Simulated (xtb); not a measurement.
Geometry relaxation of Si$_{3}$PH$_{8}$Cl (part 1 of 5)

Si$_{3}$PH$_{8}$Cl, SMILES [SiH3]P([SiH3])[SiH2]Cl, computed with GFN1-xTB (xtb 6.7.1 later snapshot).

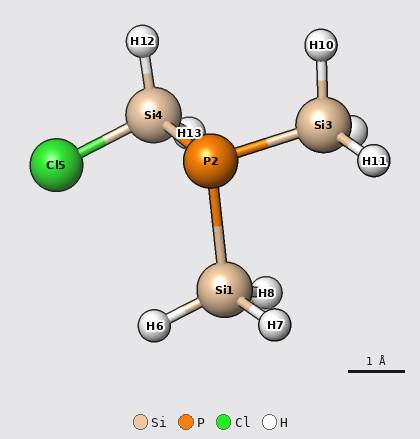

**Figure 1.** The input geometry (ball-and-stick view, seen at a tilt; atoms are numbered from 1 in the order of the input). Bond lengths as drawn: Cl–Si 1.96 Å, H–Si 1.37 to 1.53 Å and P–Si 2.11 to 2.41 Å.

## Input file (mol.xyz)
```
13
ClH8PSi3
Si    -1.818470    -0.446540     0.792580
P      0.423250     0.425480     0.790480
Si     1.478860    -1.299060     0.103570
Si     0.399860     1.766450    -0.840240
Cl    -0.903070     3.169030    -0.406050
H     -2.724740     0.561560     1.209100
H     -1.848310    -1.565840     1.785880
H     -2.078280    -1.074550    -0.539570
H      1.059820    -1.706980    -1.281170
H      2.855290    -0.852970    -0.043350
H      1.416190    -2.415550     1.016660
H      1.642400     2.327290    -0.916650
H     -0.150380     1.162450    -2.129560
```

Run as:
```bash
xtb mol.xyz --gfn 1 --opt vtight > xtb.out 2> xtb.err
```

## Log
```
* xtb version 6.7.1
   ID    Z sym.   atoms
    1   14 Si     1, 3, 4
    2   15 P      2
    3   17 Cl     5
    4    1 H      6-13

           -------------------------------------------------
          |                Calculation Setup                |
           -------------------------------------------------

          program call               : xtb mol.xyz --gfn 1 --opt vtight
          coordinate file            : mol.xyz
          omp threads                :                     1

           -------------------------------------------------
          |                 G F N 1 - x T B                 |
           -------------------------------------------------

      * Hamiltonian:
        H0-scaling (s, p, d)           1.850000    2.250000    2.000000
        zeta-weighting                 0.000000
      * Dispersion:
        s8                             2.400000
        a1                             0.630000
        a2                             5.000000
        s9                             0.000000
      * Repulsion:
        kExp                           1.500000
        rExp                           1.000000
      * Coulomb:
        alpha                          2.000000
        third order                    atomic
        anisotropic                    false
      * Halogen bond correction:
        rad-scale                      1.300000
        damping                        0.440000

          ...................................................
          :                      SETUP                      :
          :.................................................:
          :  # basis functions                  66          :
          :  # atomic orbitals                  61          :
          :  # shells                           31          :
          :  # electrons                        32          :
          :  # halogen bonds                     1          :
          :  max. iterations                   250          :
          :  Hamiltonian                  GFN1-xTB          :
          :  restarted?                      false          :
          :  GBSA solvation                  false          :
          :  PC potential                    false          :
          :  electronic temp.          300.0000000     K    :
          :  accuracy                    1.0000000          :
          :  -> integral cutoff          0.2500000E+02      :
          :  -> integral neglect         0.1000000E-07      :
          :  -> SCF convergence          0.1000000E-05 Eh   :
          :  -> wf. convergence          0.2000000E-04 e    :
          :  Broyden damping             0.4000000          :
          :  net charge                          0          :
          :  unpaired electrons                  0          :
          ...................................................

 iter      E             dE          RMSdq      gap      omega  full diag
   1    -16.9234161 -0.169234E+02  0.553E+00    4.43       0.0  T
   2    -16.9217964  0.161968E-02  0.368E+00    5.02       1.0  T
   3    -16.7220897  0.199707E+00  0.292E+00    3.60       1.0  T
   4    -16.9929484 -0.270859E+00  0.416E-01    4.54       1.0  T
   5    -16.9954373 -0.248889E-02  0.109E-01    4.56       1.0  T
   6    -16.9955375 -0.100162E-03  0.498E-02    4.59       1.0  T
   7    -16.9955931 -0.556279E-04  0.847E-03    4.58       3.3  T
   8    -16.9955941 -0.103297E-05  0.307E-03    4.58       9.0  T
   9    -16.9955940  0.854447E-07  0.206E-03    4.58      13.5  T
  10    -16.9955941 -0.938446E-07  0.421E-04    4.58      65.9  T
  11    -16.9955941 -0.408038E-08  0.104E-04    4.58     265.6  T
  12    -16.9955941 -0.234927E-09  0.300E-05    4.58     926.0  T

   *** convergence criteria satisfied after 12 iterations ***

         #    Occupation            Energy/Eh            Energy/eV
      -------------------------------------------------------------
         1        2.0000           -0.9258569             -25.1938
       ...           ...                  ...                  ...
        10        2.0000           -0.4755088             -12.9393
        11        2.0000           -0.4694031             -12.7731
        12        2.0000           -0.4662629             -12.6877
        13        2.0000           -0.4554377             -12.3931
        14        2.0000           -0.4247067             -11.5569
        15        2.0000           -0.4217035             -11.4751
        16        2.0000           -0.3982199             -10.8361 (HOMO)
        17                         -0.2300273              -6.2594 (LUMO)
        18                         -0.2236988              -6.0872
        19                         -0.2200522              -5.9879
        20                         -0.1910936              -5.1999
        21                         -0.1851318              -5.0377
       ...                                ...                  ...
        61                          1.9990682              54.3974
      -------------------------------------------------------------
                  HL-Gap            0.1681926 Eh            4.5768 eV
             Fermi-level           -0.3141236 Eh           -8.5477 eV

 SCC (total)                   0 d,  0 h,  0 min,  0.020 sec
 SCC setup                      ...        0 min,  0.000 sec (  0.712%)
 Dispersion                     ...        0 min,  0.000 sec (  0.198%)
 classical contributions        ...        0 min,  0.000 sec (  0.070%)
 integral evaluation            ...        0 min,  0.004 sec ( 21.963%)
 iterations                     ...        0 min,  0.007 sec ( 36.541%)
 molecular gradient             ...        0 min,  0.008 sec ( 39.386%)
 printout                       ...        0 min,  0.000 sec (  1.054%)

         :::::::::::::::::::::::::::::::::::::::::::::::::::::
         ::                     SUMMARY                     ::
         :::::::::::::::::::::::::::::::::::::::::::::::::::::
         :: total energy             -16.863985038582 Eh    ::
         :: gradient norm              0.118291588552 Eh/a0 ::
         :: HOMO-LUMO gap              4.576753267444 eV    ::
         ::.................................................::
         :: SCC energy               -16.995594129737 Eh    ::
         :: -> electrostatic           0.007690100236 Eh    ::
         :: repulsion energy           0.138958647618 Eh    ::
         :: dispersion energy         -0.007349556463 Eh    ::
         :: halogen bond corr.         0.000000000000 Eh    ::
         :: add. restraining           0.000000000000 Eh    ::
         :: total charge              -0.000000000000 e     ::
         :::::::::::::::::::::::::::::::::::::::::::::::::::::

      -----------------------------------------------------------
     |                   =====================                   |
     |                        A N C O P T                        |
     |                   =====================                   |
     |               Approximate Normal Coordinate               |
     |                Rational Function Optimizer                |
      -----------------------------------------------------------

          ...................................................
          :                      SETUP                      :
          :.................................................:
          :   optimization level         verytight          :
          :   max. optcycles                   260          :
          :   ANC micro-cycles                  20          :
          :   degrees of freedom                33          :
          :.................................................:
          :   RF solver                   davidson          :
          :   write xtbopt.log                true          :
          :   linear?                        false          :
          :   energy convergence         0.1000000E-06 Eh   :
          :   grad. convergence          0.2000000E-03 Eh/α :
          :   maximum RF displ.          1.0000000          :
          :   Hlow (freq-cutoff)         0.1000000E-01      :
          :   Hmax (freq-cutoff)         5.0000000          :
          :   S6 in model hess.         20.0000000          :
          ...................................................

generating ANC from exact Hessian ...
Using Lindh-Hessian (1995)
 Shifting diagonal of input Hessian by    1.0369169296509943E-002
 Lowest  eigenvalues of input Hessian
    0.010000    0.010086    0.010127    0.010178    0.010314    0.000000
    0.000000    0.000000    0.000000    0.000000    0.000000    0.010641
    0.011831    0.011973    0.012201    0.014796    0.015403    0.016432
 Highest eigenvalues
    0.481899    0.505714    0.542438    0.635414    0.676193    0.795918

........................................................................
.............................. CYCLE    1 ..............................
........................................................................

 iter      E             dE          RMSdq      gap      omega  full diag
   1    -16.9955941 -0.169956E+02  0.126E-06    4.58       0.0  T
   2    -16.9955941  0.355271E-13  0.624E-07    4.58   44422.8  T
   3    -16.9955941 -0.710543E-14  0.401E-07    4.58   69111.0  T
     SCC iter.                  ...        0 min,  0.002 sec
     gradient                   ...        0 min,  0.008 sec
 * total energy  :   -16.8639850 Eh     change       -0.1898925E-10 Eh
   gradient norm :     0.1182918 Eh/α   predicted     0.0000000E+00 (-100.00%)
   displ. norm   :     0.5570997 α      lambda       -0.5223609E-01
   maximum displ.:     0.3442508 α      in ANC's #22, #23, #21, ...

........................................................................
.............................. CYCLE    2 ..............................
........................................................................

 iter      E             dE          RMSdq      gap      omega  full diag
   1    -16.9975760 -0.169976E+02  0.580E-01    4.82       0.0  T
   2    -17.0007574 -0.318142E-02  0.265E-01    4.84       1.0  T
   3    -17.0010510 -0.293647E-03  0.210E-01    4.76       1.0  T
   4    -17.0015078 -0.456740E-03  0.996E-02    4.84       1.0  T
   5    -17.0016980 -0.190257E-03  0.203E-02    4.81       1.4  T
   6    -17.0017014 -0.336296E-05  0.703E-03    4.81       3.9  T
   7    -17.0017018 -0.443375E-06  0.233E-03    4.81      11.9  T
   8    -17.0017019 -0.124986E-07  0.346E-04    4.81      80.3  T
   9    -17.0017019 -0.149777E-08  0.672E-05    4.81     412.7  T
  10    -17.0017019 -0.318572E-10  0.209E-05    4.81    1325.1  T
     SCC iter.                  ...        0 min,  0.005 sec
     gradient                   ...        0 min,  0.008 sec
 * total energy  :   -16.8869795 Eh     change       -0.2299442E-01 Eh
   gradient norm :     0.0545407 Eh/α   predicted    -0.3422405E-01 (  48.84%)
   displ. norm   :     0.4359458 α      lambda       -0.1390097E-01
   maximum displ.:     0.2092124 α      in ANC's #8, #22, #16, ...

........................................................................
.............................. CYCLE    3 ..............................
........................................................................

 iter      E             dE          RMSdq      gap      omega  full diag
   1    -16.9901987 -0.169902E+02  0.263E-01    4.88       0.0  T
   2    -16.9908269 -0.628253E-03  0.123E-01    4.90       1.0  T
   3    -16.9908405 -0.135459E-04  0.878E-02    4.88       1.0  T
   4    -16.9908225  0.179423E-04  0.481E-02    4.91       1.0  T
   5    -16.9908962 -0.736856E-04  0.143E-02    4.89       1.9  T
   6    -16.9908991 -0.284533E-05  0.284E-03    4.90       9.8  T
   7    -16.9908991 -0.754663E-07  0.845E-04    4.90      32.8  T
   8    -16.9908991 -0.790937E-09  0.175E-04    4.90     158.4  T
   9    -16.9908991 -0.193289E-09  0.312E-05    4.90     889.7  T
     SCC iter.                  ...        0 min,  0.005 sec
     gradient                   ...        0 min,  0.008 sec
 * total energy  :   -16.8889425 Eh     change       -0.1963060E-02 Eh
   gradient norm :     0.0342517 Eh/α   predicted    -0.8271413E-02 ( 321.35%)
   displ. norm   :     0.2465128 α      lambda       -0.5620430E-02
   maximum displ.:     0.1169949 α      in ANC's #22, #5, #14, ...

........................................................................
.............................. CYCLE    4 ..............................
........................................................................

 iter      E             dE          RMSdq      gap      omega  full diag
   1    -17.0039456 -0.170039E+02  0.129E-01    4.90       0.0  T
   2    -17.0039770 -0.313327E-04  0.698E-02    4.89       1.0  T
   3    -17.0039765  0.465384E-06  0.215E-02    4.90       1.3  T
   4    -17.0039774 -0.892625E-06  0.922E-03    4.89       3.0  T
   5    -17.0039792 -0.177378E-05  0.583E-03    4.89       4.8  T
   6    -17.0039799 -0.730183E-06  0.674E-04    4.89      41.1  T
   7    -17.0039799 -0.297371E-08  0.299E-04    4.89      92.9  T
   8    -17.0039799 -0.304503E-09  0.611E-05    4.89     453.7  T
   9    -17.0039799 -0.839151E-11  0.224E-05    4.89    1237.0  T
     SCC iter.                  ...        0 min,  0.005 sec
     gradient                   ...        0 min,  0.008 sec
 * total energy  :   -16.8917937 Eh     change       -0.2851202E-02 Eh
   gradient norm :     0.0106414 Eh/α   predicted    -0.2980989E-02 (   4.55%)
   displ. norm   :     0.2112256 α      lambda       -0.1074696E-02
   maximum displ.:     0.0925343 α      in ANC's #6, #5, #9, ...

........................................................................
.............................. CYCLE    5 ..............................
........................................................................

 iter      E             dE          RMSdq      gap      omega  full diag
   1    -17.0066248 -0.170066E+02  0.548E-02    4.92       0.0  T
   2    -17.0066412 -0.163993E-04  0.335E-02    4.93       1.0  T
   3    -17.0066512 -0.100393E-04  0.233E-02    4.92       1.2  T
   4    -17.0066614 -0.101966E-04  0.816E-03    4.92       3.4  T
   5    -17.0066620 -0.599364E-06  0.147E-03    4.92      18.8  T
   6    -17.0066620 -0.939105E-08  0.372E-04    4.92      74.6  T
   7    -17.0066620 -0.224780E-09  0.176E-04    4.92     158.0  T
   8    -17.0066620 -0.103928E-09  0.232E-05    4.92    1195.3  T
     SCC iter.                  ...        0 min,  0.004 sec
     gradient                   ...        0 min,  0.008 sec
 * total energy  :   -16.8921416 Eh     change       -0.3478512E-03 Eh
   gradient norm :     0.0075016 Eh/α   predicted    -0.5613243E-03 (  61.37%)
   displ. norm   :     0.1341401 α      lambda       -0.4127955E-03
   maximum displ.:     0.0796444 α      in ANC's #5, #6, #4, ...

........................................................................
.............................. CYCLE    6 ..............................
........................................................................
```

Time and hardware: the xtb run behind this (13 atoms in its input) needed 0.44 s (wall time) on one thread of Arm Neoverse V1. The host was shared with other jobs.
